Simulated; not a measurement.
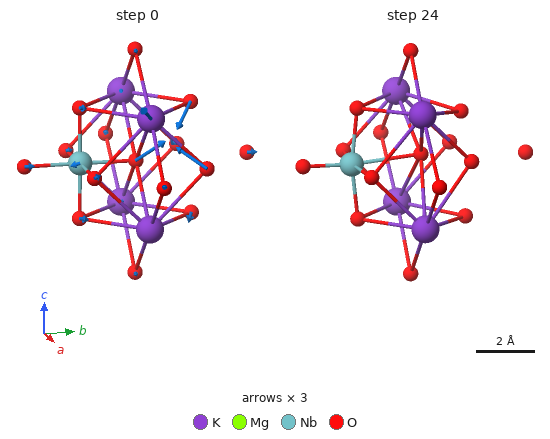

The structure of a defect cell of composition K$_{8}$MgNb$_{6}$O$_{24}$ before (left) and after (right) a relaxation, at one scale. The blue arrows give the displacements, 3 times their true length.

A ball-and-stick model of the atoms within 4.2 Å of the atom that moves most (axes of the cell of the calculation (origin shifted)), seen slightly off an axis.

The calculation used DFT, PBEsol, PAW, plane waves.

Input file:
```yaml
crystal:
  lattice:
    - [7.972960, 0.000000, 0.000000]
    - [0.000000, 7.972960, 0.000000]
    - [0.000000, 0.000000, 7.972960]
  atoms:
    - { symbol: K, position: [0.997043, 0.997767, 0.999958] }
    - { symbol: K, position: [0.998286, 0.996894, 0.502004] }
    - { symbol: K, position: [0.000914, 0.504223, 0.997105] }
    - { symbol: K, position: [0.997646, 0.500246, 0.500109] }
    - { symbol: K, position: [0.497159, 0.999924, 0.003269] }
    - { symbol: K, position: [0.500216, 0.001092, 0.501270] }
    - { symbol: K, position: [0.504438, 0.499913, 0.000139] }
    - { symbol: K, position: [0.503335, 0.500967, 0.502609] }
    - { symbol: Mg, position: [0.249495, 0.250563, 0.251220], spin: 0.154 }
    - { symbol: Nb, position: [0.249686, 0.250665, 0.753673] }
    - { symbol: Nb, position: [0.245752, 0.749009, 0.252752] }
    - { symbol: Nb, position: [0.247953, 0.751442, 0.755128] }
    - { symbol: Nb, position: [0.748913, 0.245730, 0.251180] }
    - { symbol: Nb, position: [0.750058, 0.251689, 0.752488] }
    - { symbol: Nb, position: [0.747584, 0.751921, 0.251556] }
    - { symbol: O, position: [0.249103, 0.249820, 0.001009], spin: 0.154 }
    - { symbol: O, position: [0.249905, 0.250164, 0.498476], spin: 0.154 }
    - { symbol: O, position: [0.249596, 0.750566, 0.999216] }
    - { symbol: O, position: [0.250738, 0.746396, 0.500078] }
    - { symbol: O, position: [0.751790, 0.249100, 0.001361] }
    - { symbol: O, position: [0.747598, 0.249677, 0.504500] }
    - { symbol: O, position: [0.751362, 0.747339, 0.997343], spin: 0.154 }
    - { symbol: O, position: [0.751991, 0.750825, 0.500793], spin: 0.154 }
    - { symbol: O, position: [0.001516, 0.252192, 0.249267], spin: 0.154 }
    - { symbol: O, position: [0.000344, 0.249765, 0.746097] }
    - { symbol: O, position: [0.003746, 0.745937, 0.251241] }
    - { symbol: O, position: [0.000749, 0.755830, 0.756478], spin: 0.154 }
    - { symbol: O, position: [0.497055, 0.245856, 0.250572], spin: 0.154 }
    - { symbol: O, position: [0.499165, 0.253900, 0.747281] }
    - { symbol: O, position: [0.500747, 0.746233, 0.248744] }
    - { symbol: O, position: [0.499084, 0.752216, 0.746253], spin: 0.154 }
    - { symbol: O, position: [0.248677, 0.999904, 0.252494], spin: 0.154 }
    - { symbol: O, position: [0.251744, 0.999555, 0.751210] }
    - { symbol: O, position: [0.244262, 0.501124, 0.248909], spin: 0.154 }
    - { symbol: O, position: [0.246101, 0.498713, 0.745934] }
    - { symbol: O, position: [0.750751, 0.002218, 0.250836] }
    - { symbol: O, position: [0.747867, 0.001831, 0.752242], spin: 0.154 }
    - { symbol: O, position: [0.747343, 0.499038, 0.247178] }
    - { symbol: O, position: [0.751125, 0.501564, 0.749242], spin: 0.154 }
  symmetry: { detect: false }
kpoints:
  mp_grid: { grid: [1, 1, 1], shift: [0.25, 0.25, 0.25] }
hamiltonian:
  xc: pbesol
magnetization:
  spin_polarized: true
scf:
  occupations: { method: fermi_dirac, width: 0.01 }
relax:
  f_tol: 0.03
  max_steps: 80
  escape_saddle: false
  adjacent_minimum: "off"
output:
  forces: true
  eigenvalues: true
  populations: true
```

Command:
```bash
dft run in.yaml --threads 8 --pin off --max-ram 118750MiB --runs-dir r --events-out ev --progress --plain --backend cuda --devices 0, --max-vram 170GiB
```

Summarise the run.

The energy falls by 1.514 eV per cell of the calculation in 24 geometry steps. The largest force component goes from 2 to 0.026 eV/Å. The atom that moves furthest is O39 (0.48 Å along [1 1 1]). Largest moves by element: O 0.48 Å, K 0.28 Å, Nb 0.13 Å, Mg 0.05 Å. The cell stays as it was. Among the contacts that change: Nb14–O39 1.992 → 2.436 Å, K8–O39 2.787 → 3.187 Å, Nb14–O37 1.992 → 1.754 Å, K3–Nb14 3.444 → 3.642 Å. Among the angles between lasting bonds that change: K4–O39–K7 179.5° → 160.7°, K8–O39–Nb14 90.3° → 75.7°, O20–Nb14–O39 91.3° → 77.8°. Cost: 26 s on 1 × NVIDIA GB200 with 8 threads of Arm Neoverse-V2, peak memory 1.7 GiB.

Limits of the set-up: the periodic images lie only 8.0 Å apart, so the values are limited by the cell's size.
